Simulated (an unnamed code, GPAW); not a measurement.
# Geometry or basis: what sets the conductance of C2 in line between two Al chains, part 4 of 4

How well does C2 in line between two Al chains conduct once its atoms have relaxed, and how much do cheaper levels lose?

GPAW 26.7.0 and the unnamed code; unnamed-code plane waves; relaxation of the junction with the lead ends held; PAW set soft_1 (the session's first sound run).

So far, transmission at the Fermi level (one spin): step 3 (plane waves, PBE) 0.223; step 5 (single-zeta polarised basis, PBE, GPAW) 0.220; step 6 (GPAW, sz: basis = "sz(dzp)", PBE, GPAW) 0.225; step 7 (LDA in the dzp basis: xc = "LDA") 0.277; step 8 (without the relaxation: geometry = "as built", PBE, GPAW) 1.76.

## Step 10: The levels side by side (continued)

The transmission, zone mean, sum over the listed spins by energy, zero at the Fermi level:

| energy (eV) | pw-pbe | dzp | szp | sz | dzp-LDA | asbuilt |
| --- | --- | --- | --- | --- | --- | --- |
| -2.0000 | 0.255 | 0.275 | 0.253 | 0.322 | 0.257 | 0.0206 |
| -1.7500 | 0.292 | 0.314 | 0.201 | 0.0792 | 0.317 | 0.0136 |
| -1.5000 | 0.123 | 0.126 | 0.0419 | 3.3e-11 | 0.142 | 0.00624 |
| -1.2500 | 2.4e-4 | 2.4e-9 | 1.1e-10 | 2.0e-12 | 4.3e-9 | 1.1e-10 |
| -1.0000 | 0 | 1.4e-11 | 6.0e-12 | 8.9e-13 | 1.6e-11 | 2.6e-12 |
| -0.7500 | 0 | 9.8e-12 | 9.6e-12 | 4.2e-12 | 1.1e-11 | 1.9e-12 |
| -0.5000 | 0 | 5.9e-9 | 2.8e-10 | 9.9e-11 | 2.9e-8 | 5.0e-12 |
| -0.2500 | 0.0495 | 0.0530 | 0.0389 | 0.0507 | 0.0561 | 1.52 |
| 0.0000 | 0.223 | 0.248 | 0.220 | 0.225 | 0.277 | 1.76 |
| 0.2500 | 0.578 | 0.625 | 0.579 | 0.550 | 0.679 | 1.73 |
| 0.5000 | 0.964 | 1.01 | 0.967 | 0.965 | 1.06 | 1.73 |
| 0.7500 | 1.26 | 1.28 | 1.31 | 1.39 | 1.36 | 1.81 |
| 1.0000 | 1.71 | 1.72 | 1.70 | 1.62 | 1.77 | 1.97 |
| 1.2500 | 1.78 | 1.80 | 1.82 | 1.74 | 1.85 | 2.04 |
| 1.3500 | 1.77 | 1.80 | 1.83 | 1.76 | 1.85 | 2.05 |
| 1.5000 | 1.69 | 1.77 | 1.81 | 1.78 | 1.81 | 2.06 |
| 1.7500 | 1.49 | 1.67 | 1.75 | 1.76 | 1.72 | 2.06 |
| 2.0000 | 1.36 | 1.61 | 1.75 | 1.72 | 1.67 | 2.06 |

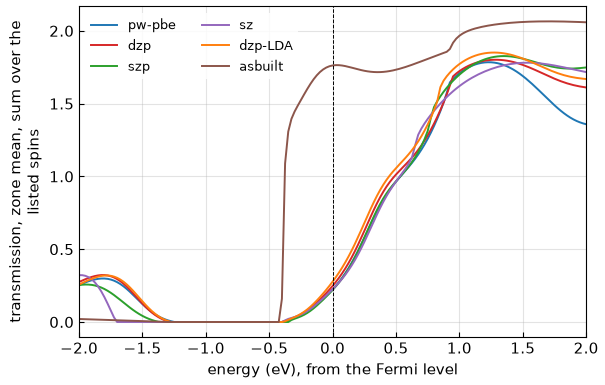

Transmission, zone mean, sum over the listed spins, plotted against energy.

## Step 11: A varied run

One more run, with changed settings.

This step: GPAW LCAO, PAW setups; Landauer transmission from Green's functions with principal layers (ASE), zero bias (GPAW 26.7.0).

File run.py:

```python
import json
import numpy as np
from ase import Atoms
from ase.transport.calculators import TransportCalculator
from gpaw import GPAW, FermiDirac
from gpaw.lcao.tools import get_lcao_hamiltonian
from scipy.linalg import eigh

# The junction with lead layers at both ends, along the third cell vector
device = Atoms(
    ['Al', 'Al', 'Al', 'Al', 'Al', 'Al', 'Al', 'C', 'C', 'Al', 'Al', 'Al', 'Al', 'Al', 'Al', 'Al'],
    positions=[
        [4.50000, 4.50000, 1.20000],
        [4.50000, 4.50000, 3.60000],
        [4.50000, 4.50000, 6.00000],
        [4.50000, 4.50000, 8.40000],
        [4.50000, 4.50000, 10.80000],
        [3.70143, 3.69614, 13.13993],
        [4.66408, 4.56399, 15.43050],
        [4.46027, 4.35346, 17.35191],
        [4.50342, 4.34938, 18.60108],
        [4.34674, 4.59405, 20.52320],
        [5.11675, 3.54575, 22.81184],
        [4.50000, 4.50000, 25.15080],
        [4.50000, 4.50000, 27.55080],
        [4.50000, 4.50000, 29.95080],
        [4.50000, 4.50000, 32.35080],
        [4.50000, 4.50000, 34.75080]],
    cell=[[9.0, 0.0, 0.0], [0.0, 9.0, 0.0], [0.0, 0.0, 35.9508]],
    pbc=True)

# One principal layer of the lead: the first 4 atoms of the device
lead = Atoms(
    ['Al', 'Al', 'Al', 'Al'],
    positions=[
        [4.50000, 4.50000, 1.20000],
        [4.50000, 4.50000, 3.60000],
        [4.50000, 4.50000, 6.00000],
        [4.50000, 4.50000, 8.40000]],
    cell=[[9.0, 0.0, 0.0], [0.0, 9.0, 0.0], [0.0, 0.0, 9.6]],
    pbc=True)

settings = dict(mode='lcao', basis='dzp', xc='PBE', h=0.2,
                occupations=FermiDirac(0.1), maxiter=5,
                mixer=dict(beta=0.1, nmaxold=8, weight=100.0),
                convergence=dict(density=0.0001))
energies = np.arange(-2, 2 + 1e-9, 0.025)
eta = 0.0001
n1, n2 = 1, 1
# k and -k transmit alike, so half of the mesh across the current serves
mesh = [(i, j) for i in range(n1) for j in range(n2) if (i, j) <= (-i % n1, -j % n2)]
weights = np.array([1 if (i, j) == (-i % n1, -j % n2) else 2 for i, j in mesh]) / (n1 * n2)

# [... helper functions left out ...]
fermi_lead = ground_state(lead, (1, 1, 12), 'lead.txt')
fermi_device = ground_state(device, (1, 1, 2), 'device.txt')
# [... loop over the mesh left out, but for ...]
        # Shift the lead onto the potential of the device's first layer
        shift = ((H[:, 0, 0] - H0[:, 0, 0]) / S0[0, 0]).real.mean()
# [...]
kT = 8.617333e-5 * 300
bias = [0.1, 0.2, 0.5, 1.0, 1.5, 2.0]
# [... integrals and printing left out ...]
```

Launch:

```console
> OMP_NUM_THREADS=1 OPENBLAS_NUM_THREADS=1 python run.py
```

The log of the run:

```text
gpaw.KohnShamConvergenceError
```

No converged result was reached; the numbers in the log don't describe the system.

The fault put into the input: too few SCF iterations (maxiter = 5).

## Step 12: Summary of results

```json
{"conductance": "0.251 G₀", "transmission at the Fermi level, mean of the spins": "0.248", "thermopower": "-31.0 μV/K", "open channels of the lead there": "2"}
```

What this shows: In the dzp basis the junction conducts 0.251 G₀ at 300 K, with T = 0.248 a spin at the Fermi level; the sz basis reaches that conductance within 10 %. Relaxation moved atoms by up to 1.1 Å and took the conductance from 1.76 to 0.251 G₀, as a ratio a larger change than the step from dzp to the minimal basis. Plane waves (PBE) give T = 0.223 there. The scatterer reflects about 88 % of the incoming channels at the Fermi level. At the Fermi level two eigenchannels carry the current (0.13 and 0.12). The negative thermopower says that the thermally weighted transmission is larger above the Fermi level, as for electron-like transport. Measured against the first run (pw-pbe), the nearest curve is that of dzp (r.m.s. 0.071) and the farthest that of asbuilt (0.69). Wall time: 34 s (pw-pbe), on a shared host; the plane-wave run used 4 threads. The leads kept an estimated spacing and the cell its length, so the junction may be under some tension or compression. Energies count from the junction cell's Fermi level; in the run with T = 0.248 there, the aligned lead's own level lies at 0.013 eV, where T interpolates to 0.261; the finite cell leaves the answer open by at least that much. An evenly spaced straight chain is an idealisation: free chains tend to dimerise, zigzag or, where a band edge lies near the Fermi level, turn magnetic. The currents use the zero-bias T(E) throughout, which holds only while the bias is small against the distance to the nearest feature.

[Logs are printed without paths, hosts, clocks, repeated set-up lines and the standing remarks that a program may print on its own settings, such as how far it seeks lower states.]

[Hosts, paths, dates, database ids (printed as entryN), source tags and the programs' standing remarks are cut or masked in the printed files.]
